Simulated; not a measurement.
## Single-point calculation of In2GaP3

- system: In2GaP3 (I-4m2, 6 atoms in the cell)
- method: DFT, PBE, plane waves, PAW, no spin polarisation

The structure was made by a generator, so it may or may not be a known phase. Some settings of this run were made unusual or wrong on purpose. Figures and captions count atoms from 1; the log counts them from 0 in places.

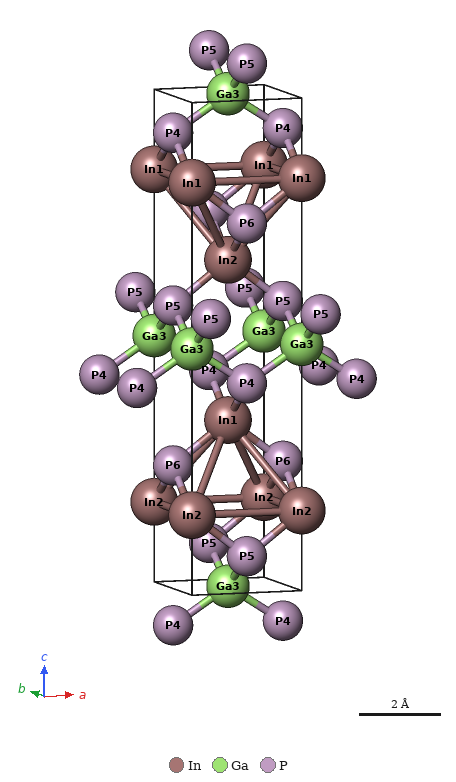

The input geometry (ball-and-stick view of the cell 2 times as large as that of the calculation, set on its symmetry axes, seen slightly off an axis; bonded neighbours outside the cell are drawn too; atoms are numbered from 1 in the order of the input). An atom can appear more than once, as a periodic image.

### The input
```yaml
crystal:
  lattice:
    - [-1.43411191, 1.43411191, 6.13144434]
    - [1.43411191, -1.43411191, 6.13144434]
    - [1.43411191, 1.43411191, -6.13144434]
  atoms:
    - { symbol: In, position: [0.837411, 0.837411, 0.0] }
    - { symbol: In, position: [0.162589, 0.162589, 0.0] }
    - { symbol: Ga, position: [0.5, 0.5, 0.0] }
    - { symbol: P, position: [0.425444, 0.925444, 0.5] }
    - { symbol: P, position: [0.074556, 0.574556, 0.5] }
    - { symbol: P, position: [0.75, 0.25, 0.5] }
basis:
  ecutwfc: 420
kpoints:
  mp_grid: { grid: [10, 10, 10] }
hamiltonian:
  xc: pbe
scf:
  occupations: { method: gaussian, width: 0.02 }
  max_iter: 80
output:
  forces: true
  eigenvalues: true
  stress: true
```

Run on 4 threads of Arm Neoverse V2, 112 GiB of memory available, shared host.

Launched with:
```bash
dft run input.yaml --threads 4 --pin off --max-ram 8192MiB --backend cpu --events-out ev --progress --plain --runs-dir out
```

### What the program printed
```
basis.fft_grid_basis auto: the FFT boxes are laid along the combinations [[1, 0, 1], [0, 1, 1], [0, 0, 1]] of the cell's own vectors, 2.868, 2.868 and 6.458 Å long. The dense box has 20×20×45 points. Along the cell's own vectors, as sized, it would have 45×45×45, 5.06 times as many. Of the 8 symmetry operations that the crystal satisfies within crystal.symmetry.tolerance (time reversal apart; of a slab, those that keep its plane) the dense box along the cell's own vectors carries 8, and the one as laid loses 6 of those. basis.fft_grid_basis: typed keeps the cell's own vectors: state it where this run's energies or levels are differenced outside the engine with another run's, or held beside a run that keeps those vectors.
Engine: dft, aarch64-unknown-linux-gnu
Pseudopotentials: kind: paw
Pseudopotential: In, paw, valence charge 13, recommended cutoff 420 eV (normal), In.paw
Pseudopotential: Ga, paw, valence charge 13, recommended cutoff 420 eV (normal), Ga.paw
Pseudopotential: P, paw, valence charge 5, recommended cutoff 420 eV (normal), P.paw
Functional definition: PBE
  parameter kappa = 0.804
  parameter beta = 0.06672455060314922
  exchange = pbe_x(kappa = kappa, mu = beta*pi^2/3)
  correlation = pbe_c(beta = beta)
Crystal: 6 atoms, lattice volume = 50.442 Å³
Basis set: ecut = 420 eV, 977 PW (Γ), FFT grids on a1+a3, a2+a3, a3, exchange–correlation on 40×40×90 points (8 copies of the dense FFT grid, shifted against one another)
Bands: 33, of which v1, the nominal top of the filled ones, is band 27 counted from 1 (26 counted from 0)
Symmetry: 8 space group operations
Space group: I-4m2 (ITA 119), of the structure as read, at distance tolerance 3.7e-5 Å
k-points: 102 of 1000 (time reversal used)
Non-local potential: In, projectors of the file, l = 0: 2, l = 1: 2, l = 2: 2, l = 3: 2
Non-local potential: Ga, projectors of the file, l = 0: 2, l = 1: 2, l = 2: 3, l = 3: 1
Non-local potential: P, projectors of the file, l = 0: 2, l = 1: 2, l = 2: 2
PAW form: soft (Blöchl's): semilocal exchange-correlation on the pseudo side does not see the compensation charge
PAW one-centre angular grid: In, 590 points (default); XC on 64 Gauss nodes
PAW one-centre angular grid: Ga, 590 points (default); XC on 64 Gauss nodes
PAW one-centre angular grid: P, 110 points (default); XC on 64 Gauss nodes
Initial density: superposition of atomic densities (neutral atoms: chi_scale 0, normalization atom), corrected by the library's trained network
Initial wavefunctions: pseudopotential atomic-orbital guess
Functional: x = pbe(κ = 0.804, μ = 0.2195149727645171), c = pbe(β = 0.06672455060314922)
SCF iter   1: F=—  HF=-17167.353612 eV  |F-HF|=—  |Δ(HF+E_count)|=         —  Δρ=2.55e-2  dr2=2.10e-1  ethr=1.77e-3  ⟨swp⟩=14.7  Hψ=25927  notcnv=0  defer=1
preconditioner: auto → Kerker (q_TF=auto, 2.759 Å⁻¹)  [metal: Δε(μ)=0.019 eV  Ē_g=19.097 eV  σ=0.020 eV  W_gap=0.48  n_scr=20 (ndim 8)  ℏωp=38.4 eV  f_vac=0.000  D(μ)=1.58/eV (n_scr^D=12)]
SCF iter   2: F=—  HF=-17167.267550 eV  |F-HF|=—  |Δ(HF+E_count)|=   8.61e-2  Δρ=1.25e-2  dr2=5.15e-2  ethr=3.89e-4  ⟨swp⟩=3.0  Hψ=6415  notcnv=0  defer=156
SCF iter   3: F=—  HF=-17167.246493 eV  |F-HF|=—  |Δ(HF+E_count)|=   2.11e-2  Δρ=5.05e-3  dr2=9.01e-3  ethr=9.54e-5  ⟨swp⟩=3.4  Hψ=6660  notcnv=0  defer=158
SCF iter   4: F=—  HF=-17167.242075 eV  |F-HF|=—  |Δ(HF+E_count)|=   4.42e-3  Δρ=1.76e-3  dr2=1.00e-3  ethr=1.67e-5  ⟨swp⟩=2.8  Hψ=6321  notcnv=0  defer=158
SCF iter   5: F=—  HF=-17167.242014 eV  |F-HF|=—  |Δ(HF+E_count)|=   6.07e-5  Δρ=4.25e-4  dr2=7.29e-5  ethr=1.86e-6  ⟨swp⟩=2.8  Hψ=5557  notcnv=0  defer=157
SCF iter   6: F=—  HF=-17167.242007 eV  |F-HF|=—  |Δ(HF+E_count)|=   7.03e-6  Δρ=7.76e-5  dr2=3.51e-6  ethr=1.35e-7  ⟨swp⟩=3.0  Hψ=6210  notcnv=0  defer=155
SCF iter   7: F=—  HF=-17167.242008 eV  |F-HF|=—  |Δ(HF+E_count)|=   3.87e-7  Δρ=2.87e-5  dr2=2.86e-7  ethr=6.50e-9  ⟨swp⟩=2.2  Hψ=5335  notcnv=0  defer=155
SCF iter   8: F=-17167.242008 eV  HF=-17167.242008 eV  |F-HF|=3.41e-9  |Δ(HF+E_count)|=   3.15e-8  Δρ=5.17e-6  dr2=1.20e-8  ethr=1.85e-10  ⟨swp⟩=15.4  Hψ=18326  notcnv=0
SCF 1 converged in 8 iterations: F = -17167.242008 eV  dr2 = 1.20e-8
  greatest PAW one-centre occupation: 0.999 electrons in one spin orbital (limit 2), on the Ga atom at site 2 (counted from 0), in its partial waves of l = 2
```

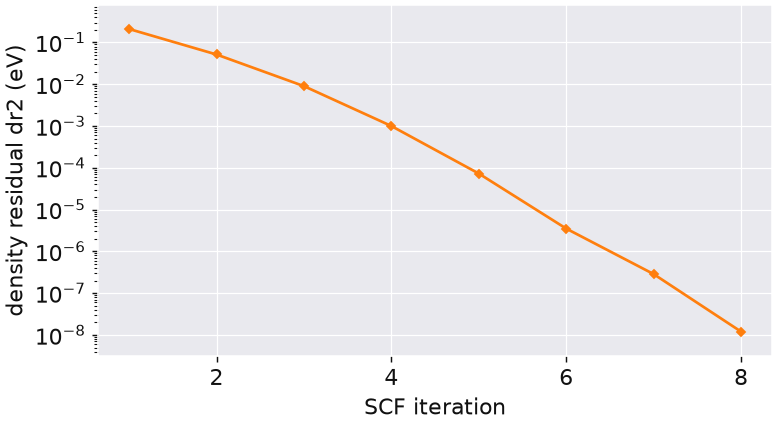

Convergence of the self-consistent field: density residual dr2 against the SCF iteration. The residual falls at every step.

```
SCF converged after 8 iterations
Free energy (F): -17167.242008 eV
Harris-Foulkes:  -17167.242008 eV  (|F-HF|=3.41e-9)
Internal energy: -17167.241640 eV  (E = F + TS)
E sigma→0 (E₀):  -17167.241824 eV
Entropy (-TS):   -0.000368 eV (-0.061 meV/atom)
Fermi energy:    29.514963 eV
--- Per-component energies (eV) ---
  E_band       = 705.124619
  E_kinetic    = 1012.871539
  E_local      = -2860.579810  (includes V_loc(G=0)·N_el)
  E_nonlocal   = 1308.319339
  E_hartree    = 1395.322870
  E_xc         = -763.131987
  E_vxc        = -539.757306  (∫ρ·V_xc dr)
  E_paw        = -11993.590457  (= ΣΔE_a)
  E_vpaw       = -1006.371938  (= ΣTr[D̂ρ^β])
  E_aug_tail   = -0.000056  (compensation charges beyond the density's cutoff)
  E_ewald      = -5266.453077
  E_smearing   = -0.000368  (= −TS)
  E_closure    = 0.000000  (closes the sum)
  Σ components = -17167.242008   (vs F -17167.242008, Δ=0.00e0)
--- Forces (eV/Å), atoms counted from 1 ---
  atom   1  In    -0.00000000    -0.00000000     0.96590975
  atom   2  In     0.00000000     0.00000000    -0.96590975
  atom   3  Ga     0.00000000     0.00000000     0.00000000
  atom   4  P      0.00000000     0.00000000     6.05933147
  atom   5  P     -0.00000000     0.00000000    -6.05933147
  atom   6  P     -0.00000000    -0.00000000     0.00000000
  max |Σ_I F_I| component: 2.78e-17 eV/Å
--- Stress (GPa, compression-positive) ---
      661.646856       0.000000      -0.000000
        0.000000     661.646856       0.000000
       -0.000000       0.000000     671.756364
  P = ⅓ Tr σ = 665.0167 GPa (6650.167 kbar)
--- Band table (eV; the first three rows and the last of 102) ---
  k-point 0: bands = ["5.3684", "5.8006", "6.2841", "7.0098", "7.0132", "7.0132", "7.4874", "7.7588", "7.7799", "7.7799", "8.5563", "8.5563", "8.5947", "8.6799", "8.9524", "9.0841", "10.2939", "10.6226", "22.3420", "22.5397", "22.5875", "22.5875", "23.6191", "23.6191", "28.3839", "28.3876", "30.0112", "30.8973", "30.8973", "31.5726", "31.7182", "32.2956", "32.2956"]
  k-point 1: bands = ["5.6596", "5.8853", "6.3770", "7.0064", "7.0586", "7.1568", "7.5045", "7.6612", "7.6962", "7.9099", "8.3718", "8.4978", "8.5676", "8.7506", "8.8948", "9.0439", "10.8206", "11.0871", "21.0490", "21.3147", "21.7890", "22.5059", "23.2519", "23.8641", "28.5207", "28.7613", "30.0436", "30.0893", "30.2420", "31.3786", "31.9330", "32.3048", "34.3514"]
  k-point 2: bands = ["5.9951", "6.1856", "6.5534", "7.1976", "7.2074", "7.2555", "7.4256", "7.7696", "8.0430", "8.1075", "8.2209", "8.4126", "8.5898", "8.6503", "8.8826", "8.9206", "12.1032", "12.2826", "19.2954", "19.3894", "20.3427", "20.6838", "23.8730", "24.3737", "25.9416", "26.3137", "27.8560", "29.7006", "32.0632", "32.5268", "32.7087", "33.6998", "33.7604"]
  k-point 101: bands = ["5.7680", "5.7964", "6.5665", "6.9036", "6.9799", "7.0703", "7.0703", "7.6286", "7.6286", "7.8306", "8.1231", "8.6661", "8.6661", "8.6695", "8.7978", "8.8409", "9.1641", "14.4959", "16.9162", "21.5782", "21.5782", "26.4630", "26.4630", "27.2660", "27.2660", "27.9465", "28.2166", "28.9156", "29.8173", "30.3027", "30.7158", "33.5854", "34.4847"]
```

### What the run reported

- outcome: converged
- space group (tolerance 0.01 Å): I-4m2 (119)
- electrons treated: 54
- free energy: −17167.2420 eV
- Fermi energy: 29.515 eV
- gap on the k-point mesh: none (metallic)
- pressure: 665.02 GPa
- largest force (length of the vector): 6.059 eV/Å
- wall time: 5.4 s (CPU time 21 s)
- peak memory: 0.42 GiB

This input holds a deliberate fault: a lattice far too small (`crystal.lattice`). The atoms are squeezed together and the pressure is enormous. The run converged all the same; its numbers are those of the faulty input and shouldn't be used.
